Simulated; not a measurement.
A series of calculations on BPH$_{6}$

Part 1: Relaxation

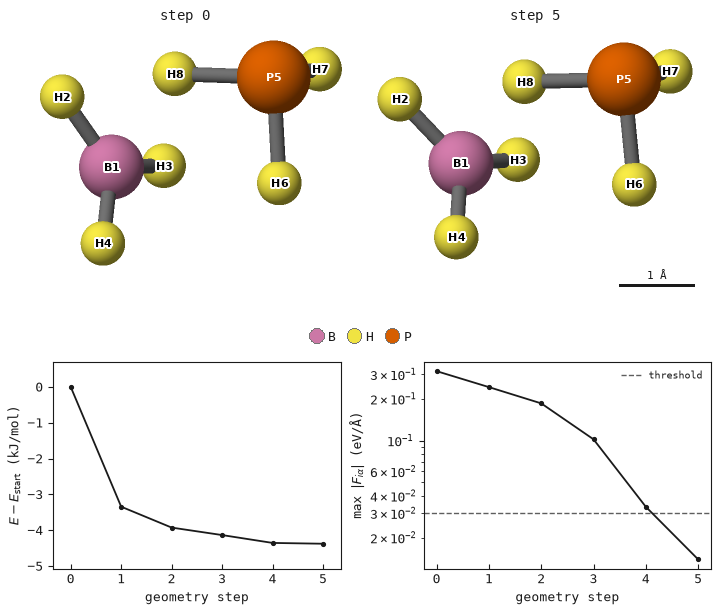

First and last geometry of a relaxation of BPH6, with the history of the run. A ball-and-stick model, seen at a tilt.

The run was meant to prepare an end point of a later path (reaction) calculation, from a guessed geometry; whether the relaxed structure still is that end point isn't judged here.

Computed with an electronic-structure code, RKS B3LYP-D4/def2-SVP. Settings: no spin polarisation; force threshold 0.03 eV/Å; at most 50 steps.

### What do the curves and the structures tell?

It converged. The atom that moves furthest after the best rigid fit is H2 (0.21 Å). Largest moves by element: H 0.21 Å, B 0.05 Å, P 0.03 Å. Near-neighbour distances that change, for instance: P5–H8 1.432 → 1.445 Å, B1–H2 1.196 → 1.206 Å. After 5 geometry steps the energy has fallen by 4.38 kJ/mol. Largest force component: 0.32 eV/Å at the start, 0.014 eV/Å at the end. Cost: 11 s on 1 thread of Arm Neoverse V1, on a shared host, peak memory 0.11 GiB.

Part 2: Relaxation

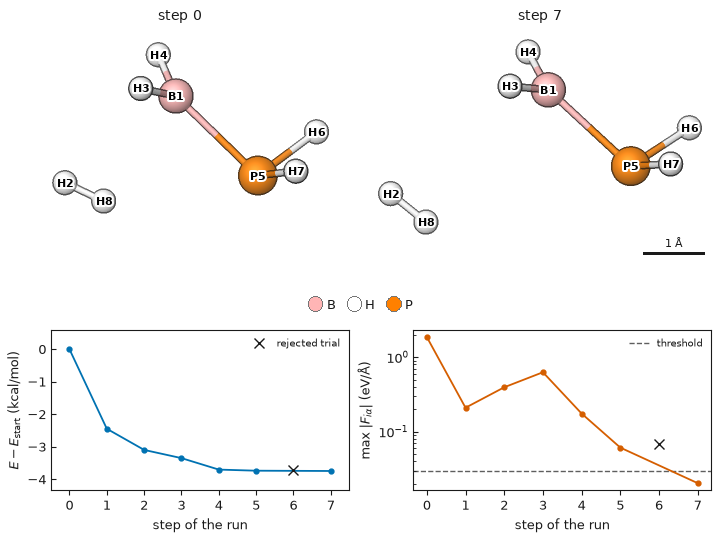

First and last geometry of a relaxation of BPH₆, with the history of the run. A ball-and-stick model, seen face on.

The run was meant to prepare an end point of a later path (reaction) calculation, from a guessed geometry; whether the relaxed structure still is that end point isn't judged here.

Method: RKS B3LYP-D4/def2-SVP.

Input file:
```yaml
crystal:
  periodic: [false, false, false]
  atoms:
    - { symbol: B, position_ang: [0.102418, -0.584051, -0.163723] }
    - { symbol: H, position_ang: [-0.09922, 0.556986, 1.929216] }
    - { symbol: H, position_ang: [1.106362, 0.074562, -0.252698] }
    - { symbol: H, position_ang: [-0.961898, -0.126114, -0.498549] }
    - { symbol: P, position_ang: [0.180522, -2.344485, 0.556303] }
    - { symbol: H, position_ang: [-0.697933, -3.027952, -0.328434] }
    - { symbol: H, position_ang: [1.410332, -2.813589, 0.01766] }
    - { symbol: H, position_ang: [-0.143582, -0.157758, 1.982525] }
basis:
  gaussian: { orbitals: def2-SVP }
hamiltonian:
  xc: b3lyp
  dispersion: d4
relax:
  f_tol: 0.03
  max_steps: 50
```

Command:
```bash
dft run input.yaml --threads 1 --pin off --max-ram 2048MiB --backend cpu --events-out ev --progress --plain --runs-dir out
```

### Read the history and describe the run.

It converged. After 6 accepted moves (7 points after the start) the energy has fallen by 3.74 kcal/mol. Largest force component: 1.9 eV/Å at the start, 0.02 eV/Å at the end. The line search rejected the trial step at point 6 of the run, counted from 0. The largest move after the best rigid fit is that of H8, 0.73 Å. Largest moves by element: H 0.73 Å, P 0.28 Å, B 0.24 Å. Some distances before and after: H2–H8 0.718 → 0.761 Å, B1–P5 1.904 → 1.870 Å. Among the angles between lasting bonds that change: B1–P5–H6 100.6° → 104.3°, H6–P5–H7 98.0° → 100.3°. Cost: 13 s on 1 thread of Arm Neoverse V1, on a shared host, peak memory 0.11 GiB.

Limits of the set-up: the start holds two separate molecules, 2.2 Å apart at their closest, whose relative position is a soft coordinate.

Part 3: Path

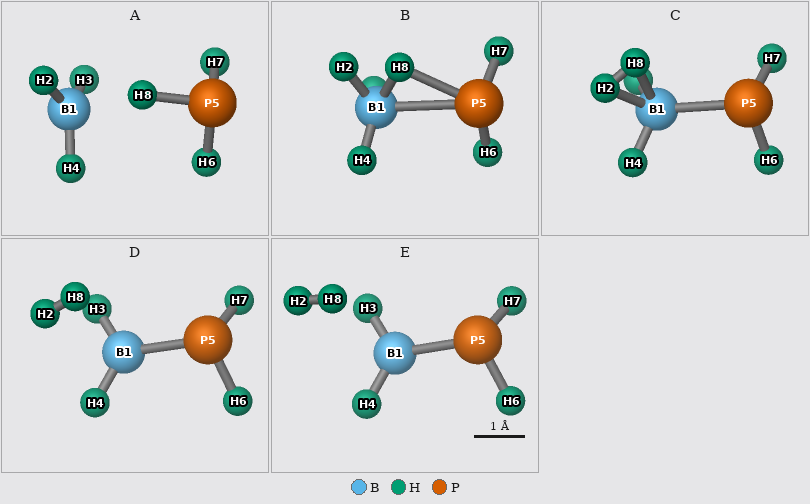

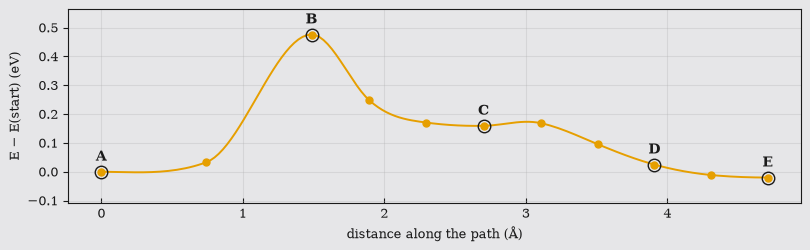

NEB run on BPH$_{6}$. Images are numbered from 0 (start) to 10 (end). Frames A to E are images 0, 2, 5, 8, 10. Style: ball-and-stick. Shown face on.

Method: RKS B3LYP-D4/def2-SVP. Settings: 9 movable images; climbing image; force threshold 0.05 eV/Å; iteration limit 60; starting path through a guess of the saddle point.

What happens along the path, and what is the barrier?

Answer. The path has more than one stage, and so few images may leave a stage unresolved. Breaking: B1–H2 (1.21 → 1.27 at the top → 3.21 Å), P5–H8 (1.45 → 1.79 at the top → 3.59 Å). Forming: B1–P5 (3.07 → 2.19 at the top → 1.87 Å), H2–H8 (2.05 → 1.15 at the top → 0.76 Å). The energy climbs by 0.48 eV to image 2 and then falls by 0.50 eV, so the end point sits at −0.02 eV. The band converged in 25 iterations. The largest component of the band force went from 4.2 to 0.049 eV/Å. The climbing image converged on the top of the path. Its vibrational analysis gives one imaginary mode (810i cm⁻¹), as a transition state must have.

Cost: 5.3 min on 1 thread of Arm Neoverse V1 (shared host), peak memory 0.11 GiB.
